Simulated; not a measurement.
# Band structure of Ti₂CO₂ MXene bilayer in an electric field

Ti₂CO₂ MXene bilayer, with a = 3.014 Å in the plane. Computed with PBE (a plane-wave cutoff of 420 eV and 18 × 18 × 1 k-points). The field stands at right angles to the layer. Each panel has its zero at its own valence-band top.

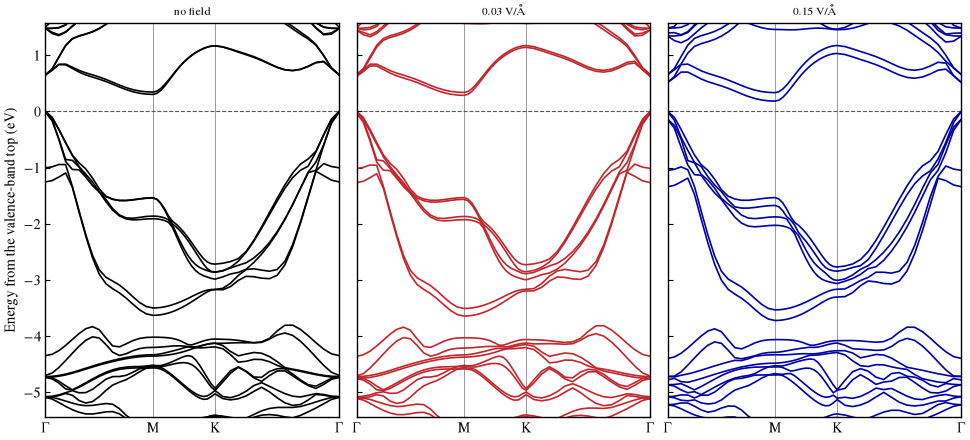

| field | gap on the path (eV) | smallest vertical gap (eV) | valence top | conduction bottom |
| --- | --- | --- | --- | --- |
| no field | 0.30 | 0.65 | Γ | M |
| 0.03 V/Å | 0.29 | 0.62 | Γ | M |
| 0.15 V/Å | 0.18 | 0.52 | Γ | M |

The gap on this path is largest with no field, 0.30 eV, and smallest with 0.15 V/Å, 0.18 eV. PBE as a rule gives too small a gap, so the measured one is probably larger.

Wall times of the underlying runs (PBE-D4, Ti2CO2, 10 atoms, k-mesh 18×18×1, cutoff 420 eV), all on 8 threads of Arm Neoverse N1, shared host:

| run | runs | wall time |
| --- | --- | --- |
| SCF, bands and DOS | 1 | 44 s |
| SCF and bands | 2 | 27 to 28 s each |
